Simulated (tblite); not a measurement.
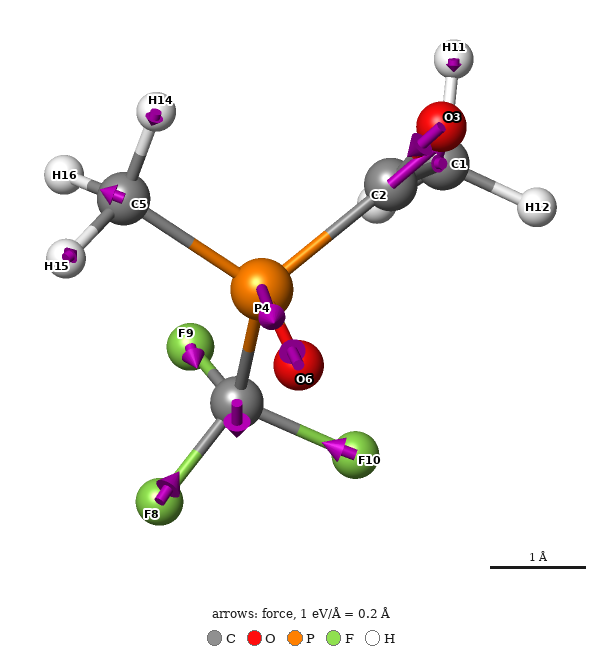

Starting geometry of C$_{4}$H$_{6}$F$_{3}$O$_{2}$P with the computed forces as purple arrows. Style: ball-and-stick. Shown at a tilt.

Level of theory: GFN2-xTB geometry optimisation, gas phase (tblite). 

Q: Is this structure relaxed? If not, where do the atoms go?

A: It isn't relaxed: the largest force vector, on the P atom, is 6.44 eV/Å. The final displacements have little in common with the starting forces (cosine between the two patterns 0.13). Over 209 geometry steps the energy falls by 24.1 kcal/mol. The largest move after the best rigid fit is that of an O atom, 2.57 Å. Largest moves by element: O 2.57 Å, H 1.37 Å, C 0.89 Å, F 0.78 Å, P 0.18 Å. Among the contacts that change: C–P 1.786 → 1.894 Å, O–P 1.526 → 1.463 Å, C–F 1.396 → 1.338 Å, C–O 1.240 → 1.196 Å. Bond angles that change, for instance: C–P–C 114.5° → 101.5°, C–C–P 123.7° → 111.7°, C–P–O 106.5° → 117.5°. Among other motions, groups turn about C–P by about 100°, C–C by about 50°, C–P by about 30°.

Timing: the GFN2-xTB geometry optimisation behind this (16 atoms in its input) needed 1.6 s of wall time on one thread of Arm Neoverse V1, with a peak memory of 0.18 GiB. The host was shared, so the time is rough.
